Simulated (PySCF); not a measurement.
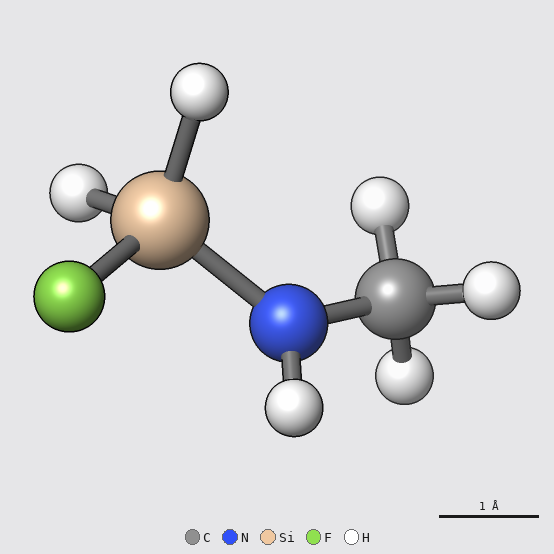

The geometry was computed by an optimisation with PBE0-D3(BJ)/def2-SVP. No frequency run is at hand to confirm it as a minimum.

Count the atoms of each element.

Answer. CH₆FNSi, 10 atoms: 1 carbon, 6 hydrogen, 1 fluorine, 1 nitrogen and 1 silicon.

Describe its rings.

Answer. It has no ring.

Run time: the PBE0-D3(BJ)/def2-SVP geometry optimisation behind this (10 atoms in its input) took 12 s on one thread (processor not recorded).
